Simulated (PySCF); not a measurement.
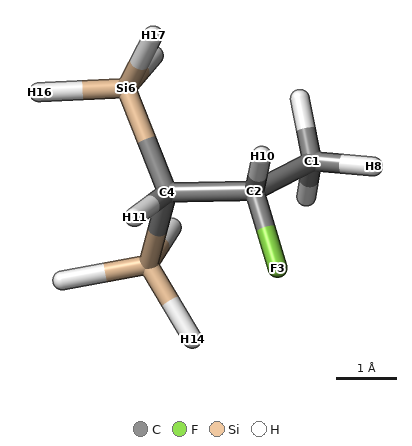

**Figure 1.** The structure (stick view, seen at a tilt; atoms are numbered from 1 in the order of the input). Bond lengths as drawn: C–C 1.52 Å, C–F 1.39 Å, C–H 1.09 to 1.10 Å, C–Si 1.90 to 1.91 Å and H–Si 1.46 to 1.47 Å.

NMR shielding calculation of C$_{3}$H$_{11}$FSi$_{2}$

- system: C$_{3}$H$_{11}$FSi$_{2}$
- method: GIAO B97-2/6-311+G(2d,p) NMR shielding, non-relativistic, gas phase (PySCF 2.14.0)

The geometry comes from this level: GFN2-xTB. It belongs to a series of runs on one base structure; here: B97-2/6-311+G(2d,p); grid level 1. Figures and captions count atoms from 1; the log counts them from 0 in places.

Input:
```
{"job": {"kind": "nmr", "xc": "B97-2", "basis": "6-311+G(2d,p)", "pop": false, "grid": 1}, "charge": 0, "multiplicity": 1}
C      0.885689    -1.547540    -0.576473
C      0.265109    -1.030247     0.708783
F     -0.727295    -1.930599     1.095784
C     -0.344197     0.358532     0.611401
Si    -1.812673     0.437042    -0.611482
Si     0.976293     1.697036     0.316227
H      1.735476    -0.929270    -0.850639
H      1.222696    -2.572352    -0.433550
H      0.153029    -1.531829    -1.379223
H      1.005264    -1.072271     1.521803
H     -0.771940     0.564184     1.600024
H     -2.567802     1.652588    -0.302083
H     -1.317367     0.523319    -1.989770
H     -2.667004    -0.737952    -0.469672
H      1.425987     1.693283    -1.077731
H      0.401278     3.000971     0.642905
H      2.130459     1.437135     1.183787
```

The first line tells a small driver script what to run in PySCF; the rest is the geometry in Å.

Launched with:
```bash
OMP_NUM_THREADS=1 python <driver script> task.json out
```

Output:
```
final grid: 60856 points
cycle   1  E = -799.7329490845  dE =  1.932e-01  |g| = 5.836e-01  |ddm| = 3.217e+00
cycle   2  E = -799.6818474120  dE =  5.110e-02  |g| = 8.226e-01  |ddm| = 1.217e+00
cycle   3  E = -799.7945711498  dE = -1.127e-01  |g| = 8.692e-02  |ddm| = 8.637e-01
cycle   4  E = -799.7955846673  dE = -1.014e-03  |g| = 3.804e-02  |ddm| = 7.974e-02
cycle   5  E = -799.7958889656  dE = -3.043e-04  |g| = 8.261e-03  |ddm| = 4.516e-02
cycle   6  E = -799.7959042404  dE = -1.527e-05  |g| = 2.887e-03  |ddm| = 1.507e-02
cycle   7  E = -799.7959063183  dE = -2.078e-06  |g| = 3.285e-04  |ddm| = 2.466e-03
cycle   8  E = -799.7959063421  dE = -2.386e-08  |g| = 1.138e-04  |ddm| = 7.637e-04
cycle   9  E = -799.7959063456  dE = -3.442e-09  |g| = 1.594e-05  |ddm| = 1.804e-04
cycle  10  E = -799.7959063456  dE = -6.480e-11  |g| = 4.582e-06  |ddm| = 3.253e-05
converged SCF energy = -799.7959063456

GIAO shielding tensors (ppm)
atom      isotropic    diamagn.    paramagn.     s11        s22        s33       span
  0 C      167.186     249.885     -82.699    153.731    162.879    184.950     31.219
  1 C       95.777     245.183    -149.406     56.422     81.577    149.333     92.912
  2 F      342.092     464.405    -122.312    297.896    346.883    381.497     83.601
  3 C      173.554     243.413     -69.859    157.273    166.700    196.689     39.416
  4 Si     422.467     880.023    -457.555    397.545    410.049    459.808     62.263
  5 Si     414.675     880.081    -465.406    382.382    399.265    462.377     79.995
  6 H       31.003      32.358      -1.356     26.277     30.743     35.989      9.712
  7 H       30.493      30.583      -0.090     26.834     27.871     36.775      9.940
  8 H       30.771      32.474      -1.702     26.556     31.408     34.350      7.794
  9 H       26.754      31.570      -4.817     23.822     27.112     29.328      5.506
 10 H       30.720      31.206      -0.486     27.207     28.532     36.422      9.216
 11 H       28.135      29.819      -1.684     24.808     26.049     33.548      8.741
 12 H       27.958      30.217      -2.259     24.986     26.397     32.491      7.506
 13 H       27.596      29.261      -1.666     23.769     26.615     32.404      8.635
 14 H       28.127      30.285      -2.158     25.071     26.769     32.540      7.470
 15 H       27.942      29.584      -1.642     24.569     25.814     33.442      8.873
 16 H       27.978      29.778      -1.800     24.812     25.953     33.169      8.357
```

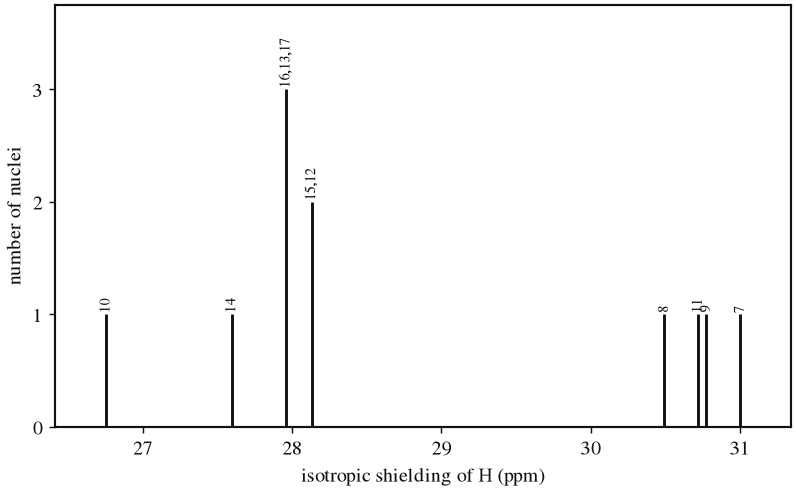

**Figure 2.** Isotropic shieldings of the hydrogen nuclei in this fixed geometry, labelled by atom number; shielding grows to the right, so chemical shift grows to the left. The least shielded is H10 (26.8 ppm), the most shielded H7 (31.0 ppm).

Key numbers:

| quantity | value |
| --- | --- |
| outcome | converged |
| total energy | −799.795906 hartree |
| HOMO | −8.33 eV |
| LUMO | −0.01 eV |
| dipole moment | 1.40 D |
| isotropic shielding, C | 95.8 to 173.6 ppm |
| isotropic shielding, F | 342.1 ppm |
| isotropic shielding, Si | 414.7 to 422.5 ppm |
| isotropic shielding, H | 26.8 to 31.0 ppm |
| hardware | 1 CPU thread, shared host |
| wall time | 20 s |
| peak memory | 0.95 GiB |

Settings chosen away from the usual ones: B97-2/6-311+G(2d,p); grid level 1.

Hardware used: one thread of Intel Xeon 6975P-C. The machine was shared with other jobs.
